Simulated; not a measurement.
## Single-point calculation, with input and output: Si$_{9}$N$_{8}$O$_{6}$

Si$_{9}$N$_{8}$O$_{6}$ (disordered cell, 23 atoms in the cell), computed with DFT PBE, scalar-relativistic, plane waves, PAW, no spin polarisation.

It belongs to a series of runs on one base structure; here: last frame at 3800 K on a finer mesh. Figures and captions count atoms from 1; the log counts them from 0 in places.

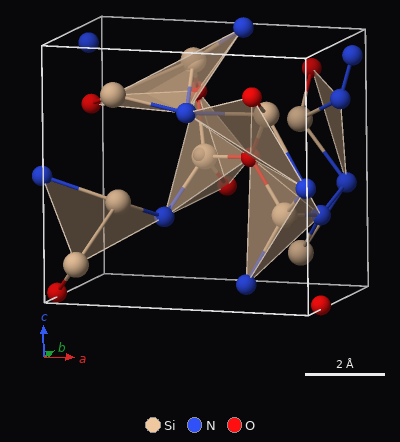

Figure 1. The structure as given in the input (polyhedral view of the cell of the calculation, seen slightly off an axis; polyhedra are completed across the faces of the cell).

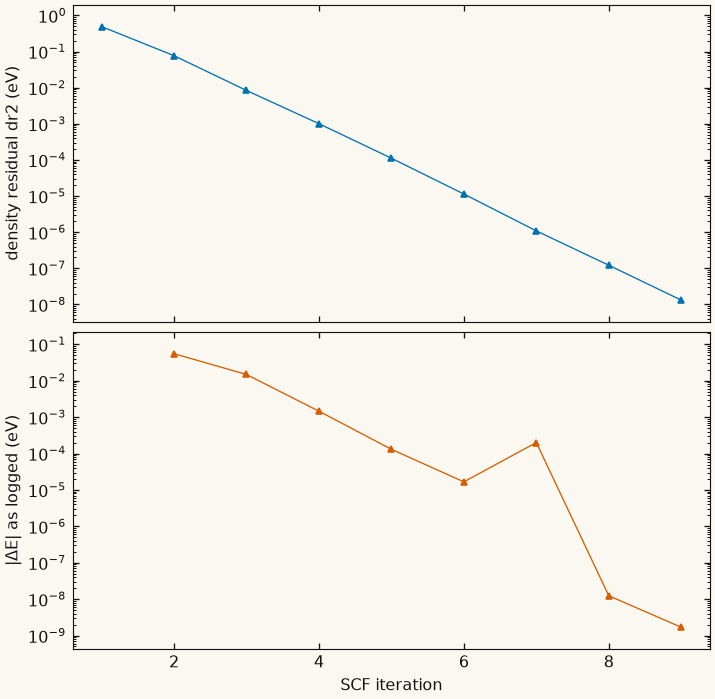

Figure 2. Convergence of the self-consistent field: density residual dr2 and size of the energy change against the SCF iteration. The residual falls at every step.

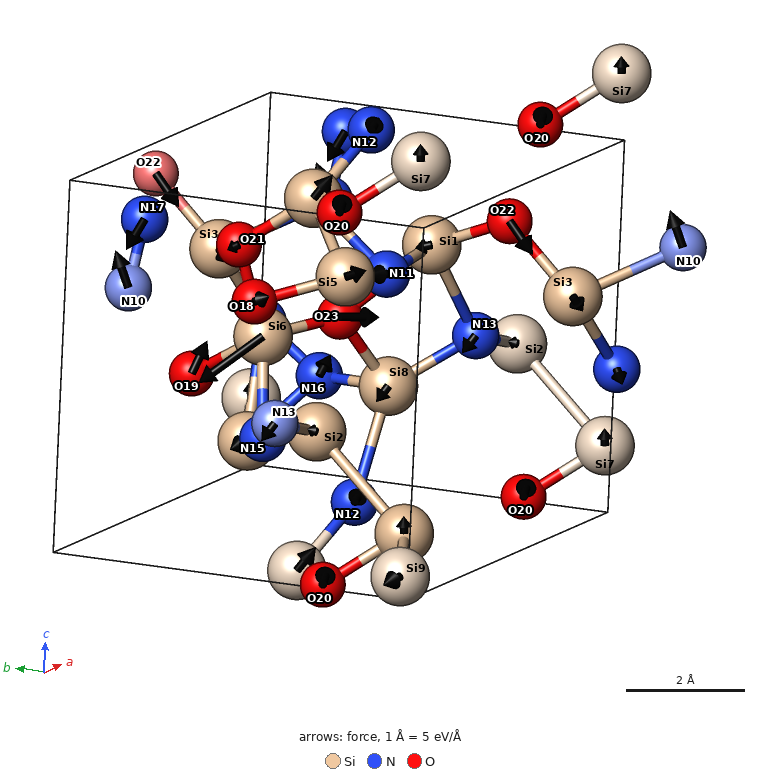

Figure 3. Forces on the atoms as black arrows (ball-and-stick view of the cell of the calculation, seen at an oblique angle; neighbours outside the cell are drawn fainter; atoms are numbered from 1 in the order of the input). The largest act on Si6 (6.81 eV/Å); O23 (3.97 eV/Å); N15 (3.95 eV/Å); O22 (3.56 eV/Å), among others. The geometry is not a stationary point of this energy.

These pictures come from the run below.

## Input
```yaml
crystal:
  lattice:
    - [6.949431, -0.148323, -0.050825]
    - [-0.148323, 6.749033, -0.161931]
    - [-0.050825, -0.161931, 6.61157]
  atoms:
    - { symbol: Si, position: [0.759363843, 0.395282025, 0.7246825297] }
    - { symbol: Si, position: [0.1957077117, 0.3835054279, 0.3571994892] }
    - { symbol: Si, position: [0.7512609876, 0.9878611019, 0.6401627185] }
    - { symbol: Si, position: [0.4471572826, 0.5603240876, 0.9024085034] }
    - { symbol: Si, position: [0.1948200849, 0.321870251, 0.7814787289] }
    - { symbol: Si, position: [0.4555630906, 0.6895864263, 0.5133767032] }
    - { symbol: Si, position: [0.1041446562, 0.0739427796, 0.1449322459] }
    - { symbol: Si, position: [0.7955306089, 0.5192072752, 0.3208194834] }
    - { symbol: Si, position: [0.7699060745, 0.8949320912, 0.131329325] }
    - { symbol: "N", position: [0.9491367008, 0.7940632501, 0.7496219021] }
    - { symbol: "N", position: [0.4646815142, 0.3556531489, 0.7209040192] }
    - { symbol: "N", position: [0.6476265854, 0.5180968941, 0.0440728405] }
    - { symbol: "N", position: [0.9165985258, 0.3473398054, 0.4499566137] }
    - { symbol: "N", position: [0.9323828082, 0.9553822649, 0.4060602342] }
    - { symbol: "N", position: [0.320451958, 0.602609372, 0.2816926172] }
    - { symbol: "N", position: [0.8776711526, 0.7599848019, 0.2983202258] }
    - { symbol: "N", position: [0.9989875745, 0.7846054762, 0.9229117745] }
    - { symbol: O, position: [0.0706798564, 0.5053690483, 0.7207234623] }
    - { symbol: O, position: [0.4907749706, 0.9047937479, 0.3769730885] }
    - { symbol: O, position: [0.9943339137, 0.2354640516, 0.0128061894] }
    - { symbol: O, position: [0.4176533412, 0.7478588012, 0.7607959448] }
    - { symbol: O, position: [0.7548829627, 0.1769329682, 0.8171564417] }
    - { symbol: O, position: [0.6540748892, 0.5863488008, 0.5318557583] }
basis:
  ecutwfc: 420
kpoints:
  mp_grid: { grid: [3, 3, 3] }
hamiltonian:
  xc: pbe
scf:
  occupations: { method: fermi_dirac, width: 0.3275 }
output:
  forces: true
  stress: true
  eigenvalues: true
  populations: true
```

Command:
```bash
dft run input.yaml --threads 2 --pin off --max-ram 5120MiB --backend cpu --events-out ev --progress --plain --runs-dir out
```

## What the program printed
```
band count auto-derived: 87 (N_el = 112.0; filled up to band 56; 79 by the electrons, moments and atoms)
Engine: dft, aarch64-unknown-linux-gnu
Pseudopotentials: kind: paw
Pseudopotential: Si, paw, valence charge 4, recommended cutoff 420 eV (normal), Si.paw
Pseudopotential: N, paw, valence charge 5, recommended cutoff 420 eV (normal), N.paw
Pseudopotential: O, paw, valence charge 6, recommended cutoff 420 eV (normal), O.paw
Functional definition: PBE
  parameter kappa = 0.804
  parameter beta = 0.06672455060314922
  exchange = pbe_x(kappa = kappa, mu = beta*pi^2/3)
  correlation = pbe_c(beta = beta)
Crystal: 23 atoms, lattice volume = 309.748 Å³
Basis set: ecut = 420 eV, 6061 PW (Γ), exchange–correlation on 96×96×90 points (8 copies of the dense FFT grid, shifted against one another)
Bands: 87, of which v1, the nominal top of the filled ones, is band 56 counted from 1 (55 counted from 0)
Symmetry: 1 space group operations
Space group: P1 (ITA 1), of the structure as read, at distance tolerance 6.8e-5 Å
k-points: 14 of 27 (time reversal used)
Non-local potential: Si, projectors of the file, l = 0: 2, l = 1: 2, l = 2: 2
Non-local potential: N, projectors of the file, l = 0: 2, l = 1: 2, l = 2: 1
Non-local potential: O, projectors of the file, l = 0: 2, l = 1: 2, l = 2: 1
PAW form: soft (Blöchl's): semilocal exchange-correlation on the pseudo side does not see the compensation charge
PAW one-centre angular grid: Si, 110 points (default); XC on 64 Gauss nodes
PAW one-centre angular grid: N, 110 points (default); XC on 64 Gauss nodes
PAW one-centre angular grid: O, 110 points (default); XC on 64 Gauss nodes
Initial density: superposition of atomic densities (neutral atoms: chi_scale 0, normalization atom), corrected by the library's trained network
Initial wavefunctions: pseudopotential atomic-orbital guess
Functional: x = pbe(κ = 0.804, μ = 0.2195149727645171), c = pbe(β = 0.06672455060314922)
SCF iter   1: F=—  HF=-12186.418403 eV  |F-HF|=—  |Δ(HF+E_count)|=         —  Δρ=1.09e-2  dr2=4.92e-1  ethr=1.77e-3  ⟨swp⟩=7.6  Hψ=5861  notcnv=0
preconditioner: auto → LDOS  [metal: Δε(μ)=0.029 eV  Ē_g=12.798 eV  σ=0.328 eV  W_gap=0.02  n_scr=72 (ndim 8)  ℏωp=22.3 eV  f_vac=0.065  D(μ)=6.03/eV (n_scr^D=30)  β→1.0]
SCF iter   2: F=—  HF=-12186.362885 eV  |F-HF|=—  |Δ(HF+E_count)|=   5.55e-2  Δρ=4.38e-3  dr2=7.69e-2  ethr=4.39e-4  ⟨swp⟩=2.9  Hψ=2084  notcnv=0
SCF iter   3: F=—  HF=-12186.347947 eV  |F-HF|=—  |Δ(HF+E_count)|=   1.49e-2  Δρ=1.25e-3  dr2=8.39e-3  ethr=6.86e-5  ⟨swp⟩=2.3  Hψ=1881  notcnv=0
SCF iter   4: F=—  HF=-12186.346488 eV  |F-HF|=—  |Δ(HF+E_count)|=   1.46e-3  Δρ=4.41e-4  dr2=1.01e-3  ethr=7.49e-6  ⟨swp⟩=2.7  Hψ=2083  notcnv=0
SCF iter   5: F=—  HF=-12186.346357 eV  |F-HF|=—  |Δ(HF+E_count)|=   1.31e-4  Δρ=1.46e-4  dr2=1.12e-4  ethr=9.00e-7  ⟨swp⟩=2.1  Hψ=1847  notcnv=0
SCF iter   6: F=—  HF=-12186.346340 eV  |F-HF|=—  |Δ(HF+E_count)|=   1.67e-5  Δρ=4.83e-5  dr2=1.14e-5  ethr=9.97e-8  ⟨swp⟩=2.9  Hψ=2026  notcnv=0
SCF iter   7: F=—  HF=-12186.346541 eV  |F-HF|=—  |Δ(HF+E_count)|=   2.01e-4  Δρ=1.66e-5  dr2=1.09e-6  ethr=1.02e-8  ⟨swp⟩=2.1  Hψ=1819  notcnv=0
SCF iter   8: F=—  HF=-12186.346541 eV  |F-HF|=—  |Δ(HF+E_count)|=   1.24e-8  Δρ=5.20e-6  dr2=1.22e-7  ethr=9.74e-10  ⟨swp⟩=2.6  Hψ=1988  notcnv=0
SCF iter   9: F=-12186.346541 eV  HF=-12186.346541 eV  |F-HF|=6.64e-9  |Δ(HF+E_count)|=   1.69e-9  Δρ=1.69e-6  dr2=1.32e-8  ethr=8.93e-11  ⟨swp⟩=7.5  Hψ=4744  notcnv=0
SCF 1 converged in 9 iterations: F = -12186.346541 eV  dr2 = 1.32e-8
  greatest PAW one-centre occupation: 0.886 electrons in one spin orbital (limit 2), on the O atom at site 17 (counted from 0), in its partial waves of l = 0
SCF converged after 9 iterations
Free energy (F): -12186.346541 eV
Harris-Foulkes:  -12186.346541 eV  (|F-HF|=6.64e-9)
Internal energy: -12184.221545 eV  (E = F + TS)
E sigma→0 (E₀):  -12185.284043 eV
Entropy (-TS):   -2.124996 eV (-92.391 meV/atom)
Fermi energy:    5.663599 eV
--- Per-component energies (eV) ---
  E_band       = -262.924355
  E_kinetic    = 2455.825040
  E_local      = -6078.708000  (includes V_loc(G=0)·N_el)
  E_nonlocal   = 880.735607
  E_hartree    = 2223.343605
  E_xc         = -1411.879886
  E_vxc        = -1585.363736  (∫ρ·V_xc dr)
  E_paw        = -6573.976666  (= ΣΔE_a)
  E_vpaw       = -382.117958  (= ΣTr[D̂ρ^β])
  E_aug_tail   = 0.015372  (compensation charges beyond the density's cutoff)
  E_ewald      = -3679.576617
  E_smearing   = -2.124996  (= −TS)
  E_closure    = -0.000000  (closes the sum)
  Σ components = -12186.346541   (vs F -12186.346541, Δ=0.00e0)
--- Forces (eV/Å), atoms counted from 1 ---
  atom   1  Si    -0.48491764     1.37100968    -0.41857110
  atom   2  Si    -0.69088972     0.54165122     0.32129733
  atom   3  Si     0.90462390    -0.53697882    -1.45856060
  atom   4  Si     0.81074735    -1.35985445     2.12219660
  atom   5  Si     1.46864503    -1.25716146     0.43355813
  atom   6  Si    -3.58344006     4.22504483    -3.96621093
  atom   7  Si     0.11750446     0.14891650     1.50371141
  atom   8  Si    -1.00461978     0.60944470    -1.28347980
  atom   9  Si    -2.15396681     0.50031043    -0.35272904
  atom  10  N      0.08343079     1.39222021     3.09062463
  atom  11  N     -2.13256777     0.55561948     0.33606093
  atom  12  N      2.10871938     0.40424861     0.52852867
  atom  13  N     -1.10401956     0.69538139    -1.43370221
  atom  14  N     -0.69115374    -0.94565833    -1.08321512
  atom  15  N     -1.36932214    -2.78146739     2.45150376
  atom  16  N      1.51782215    -0.24206135     1.56316435
  atom  17  N     -0.92014849     1.21944136    -2.69320646
  atom  18  O     -0.16176090    -1.51902477     0.75886729
  atom  19  O      1.47514987    -0.64297568     2.68399243
  atom  20  O      3.02286938     1.17593550     0.52950080
  atom  21  O     -0.30078806     0.98023960    -0.56463968
  atom  22  O     -0.26114284    -2.47143987    -2.54316732
  atom  23  O      3.34917938    -2.06290987    -0.52555007
  max |Σ_I F_I| component: 6.85e-5 eV/Å
--- Stress (GPa, compression-positive) ---
       -0.527436      -2.341876       4.040644
       -2.341876       8.126130      -0.186381
        4.040642      -0.186381      -9.807479
  P = ⅓ Tr σ = -0.7363 GPa (-7.363 kbar)
--- Band table (eV; the first three rows and the last of 14) ---
  k-point 0: bands = ["-16.7064", "-16.2875", "-15.5870", "-15.2111", "-14.0428", "-13.6421", "-13.3562", "-12.0389", "-10.2428", "-9.6880", "-8.9429", "-8.8032", "-7.4982", "-5.4571", "-4.7479", "-4.1998", "-3.5887", "-3.0447", "-2.6140", "-2.2538", "-2.1906", "-1.9737", "-1.7121", "-1.5560", "-1.4333", "-0.9549", "-0.7445", "-0.6480", "-0.5090", "-0.2542", "0.0612", "0.3283", "0.5355", "0.7187", "1.0294", "1.2054", "1.3188", "1.4549", "1.5710", "1.9185", "1.9829", "2.3261", "2.4990", "2.5976", "2.8906", "2.9826", "3.3268", "3.4536", "3.7172", "3.7778", "4.1567", "4.2344", "4.2605", "4.8622", "5.0444", "5.5987", "5.6765", "6.1344", "6.6530", "7.0069", "7.2595", "7.6496", "7.9555", "8.5795", "8.8057", "8.8969", "9.2936", "9.5031", "10.0494", "10.2685", "10.6789", "10.8508", "11.1851", "11.3502", "11.6179", "11.7717", "12.0372", "12.3271", "12.3981", "12.5323", "12.7760", "13.1087", "13.2347", "13.4590", "13.6220", "13.8021", "14.0113"]
  k-point 1: bands = ["-16.6979", "-16.2898", "-15.5861", "-15.2136", "-14.0317", "-13.6752", "-13.3550", "-12.0438", "-10.2648", "-9.6600", "-9.0378", "-8.6740", "-7.4932", "-5.2487", "-4.7406", "-4.3913", "-3.6408", "-2.9670", "-2.6693", "-2.4884", "-2.2108", "-1.9330", "-1.6611", "-1.4674", "-1.3225", "-0.9993", "-0.8721", "-0.5851", "-0.4467", "-0.1894", "0.1520", "0.3531", "0.4781", "0.6062", "0.9312", "1.0935", "1.2540", "1.4178", "1.7717", "1.8667", "2.1020", "2.1732", "2.3479", "2.5764", "2.9205", "3.0871", "3.2022", "3.5878", "3.7109", "3.9326", "4.0725", "4.2070", "4.3945", "4.7571", "5.2464", "5.4498", "5.8788", "6.0862", "6.8448", "6.9365", "7.2229", "7.7015", "8.0411", "8.2974", "8.6595", "9.0977", "9.4127", "9.7811", "10.0918", "10.1841", "10.6138", "10.6633", "11.0267", "11.3067", "11.5259", "11.7160", "11.9127", "12.2552", "12.4023", "12.4435", "12.7320", "13.0851", "13.2997", "13.5681", "13.6538", "13.9154", "14.0809"]
  k-point 2: bands = ["-16.6969", "-16.2840", "-15.6097", "-15.2108", "-14.0513", "-13.6133", "-13.3633", "-12.0385", "-10.2421", "-9.7650", "-8.9347", "-8.7655", "-7.4269", "-5.4455", "-4.6259", "-4.3216", "-3.6682", "-3.1745", "-2.5406", "-2.3833", "-2.0912", "-1.9745", "-1.5966", "-1.4682", "-1.3247", "-0.9494", "-0.7609", "-0.6025", "-0.4800", "-0.2826", "0.0319", "0.2578", "0.4551", "0.6908", "0.9172", "0.9829", "1.2996", "1.4525", "1.5863", "1.8041", "2.0454", "2.4043", "2.5144", "2.7087", "2.8620", "3.0435", "3.2330", "3.4472", "3.8278", "3.9246", "4.1251", "4.2763", "4.4517", "4.8302", "5.0057", "5.4738", "5.6944", "6.0989", "6.6912", "7.0384", "7.2396", "7.6345", "7.9235", "8.3617", "8.8151", "8.9589", "9.1378", "9.5177", "10.1654", "10.3421", "10.5041", "10.9345", "11.1789", "11.4162", "11.7050", "11.8199", "11.9888", "12.2462", "12.4649", "12.7225", "12.9444", "13.0422", "13.2295", "13.5203", "13.7422", "13.8835", "14.0406"]
  k-point 13: bands = ["-16.6786", "-16.2948", "-15.6089", "-15.2159", "-14.0439", "-13.6440", "-13.3591", "-12.0510", "-10.2673", "-9.7579", "-9.0618", "-8.5674", "-7.3810", "-5.2714", "-4.6436", "-4.2239", "-3.9854", "-2.9879", "-2.6452", "-2.5045", "-2.2385", "-1.9738", "-1.5428", "-1.4803", "-1.3262", "-1.1355", "-0.8836", "-0.6683", "-0.2953", "-0.0694", "0.1312", "0.3454", "0.3941", "0.6485", "0.7551", "1.1186", "1.2861", "1.4734", "1.6112", "1.9674", "2.0747", "2.1859", "2.3359", "2.5458", "2.9470", "3.1176", "3.1935", "3.5537", "3.8245", "3.9983", "4.0260", "4.1929", "4.5071", "4.8483", "5.1695", "5.4913", "5.7960", "6.0793", "6.8879", "7.0892", "7.2442", "7.7291", "7.9845", "8.3203", "8.5489", "9.1153", "9.3325", "9.6629", "9.9158", "10.2575", "10.3941", "10.7545", "11.1343", "11.2895", "11.4872", "11.8543", "12.0611", "12.1737", "12.2609", "12.5321", "12.6887", "12.8844", "13.2333", "13.5205", "13.7110", "13.9527", "14.2279"]
--- Löwdin populations: 23 sites ---
  site symbol       q [e]
     0     Si      2.7143
     1     Si      3.2171
     2     Si      2.9896
     3     Si      2.7372
     4     Si      3.0694
     5     Si      2.4725
     6     Si      3.2260
     7     Si      2.6443
     8     Si      3.2586
     9      N      5.0609
    10      N      5.7742
    11      N      5.7548
    12      N      5.7857
    13      N      5.3979
    14      N      5.7424
    15      N      5.5675
    16      N      5.0559
    17      O      6.6229
    18      O      6.6651
    19      O      6.6451
    20      O      6.7142
    21      O      6.6255
    22      O      6.7050
  spilling = 0.013872 (of n_electrons = 112.000000)
```

## File populations.tsv
```
# site	symbol	l	j	q
# orbitals = lowdin
# n_electrons = 112.000000
# spilling = 0.013872
0	Si	0_3S	-	1.036625
0	Si	1_3P	-	1.677679
1	Si	0_3S	-	1.287222
1	Si	1_3P	-	1.929914
2	Si	0_3S	-	1.326998
2	Si	1_3P	-	1.662600
3	Si	0_3S	-	0.912712
3	Si	1_3P	-	1.824528
4	Si	0_3S	-	1.210604
4	Si	1_3P	-	1.858831
5	Si	0_3S	-	0.793760
5	Si	1_3P	-	1.678729
6	Si	0_3S	-	1.420329
6	Si	1_3P	-	1.805625
7	Si	0_3S	-	0.898831
7	Si	1_3P	-	1.745496
8	Si	0_3S	-	1.524667
8	Si	1_3P	-	1.733971
9	N	0_2S	-	1.511024
9	N	1_2P	-	3.549864
10	N	0_2S	-	1.614018
10	N	1_2P	-	4.160179
11	N	0_2S	-	1.549778
11	N	1_2P	-	4.205017
12	N	0_2S	-	1.579632
12	N	1_2P	-	4.206049
13	N	0_2S	-	1.610739
13	N	1_2P	-	3.787198
14	N	0_2S	-	1.616816
14	N	1_2P	-	4.125613
15	N	0_2S	-	1.370967
15	N	1_2P	-	4.196571
16	N	0_2S	-	1.552906
16	N	1_2P	-	3.502977
17	O	0_2S	-	1.785976
17	O	1_2P	-	4.836936
18	O	0_2S	-	1.811466
18	O	1_2P	-	4.853609
19	O	0_2S	-	1.781386
19	O	1_2P	-	4.863741
20	O	0_2S	-	1.669225
20	O	1_2P	-	5.044938
21	O	0_2S	-	1.692052
21	O	1_2P	-	4.933465
22	O	0_2S	-	1.650741
22	O	1_2P	-	5.054275
```

## Summary

| quantity | value |
| --- | --- |
| outcome | converged |
| electrons treated | 112 |
| free energy | −12186.3465 eV |
| Fermi energy | 5.664 eV |
| gap on the k-point mesh | none (metallic) |
| pressure | −0.74 GPa |
| largest force (length of the vector) | 6.813 eV/Å |
| hardware | 2 threads of Arm Neoverse V2, 24 GiB of memory available, shared host |
| wall time | 30 s (CPU time 58 s) |
| peak memory | 0.76 GiB |
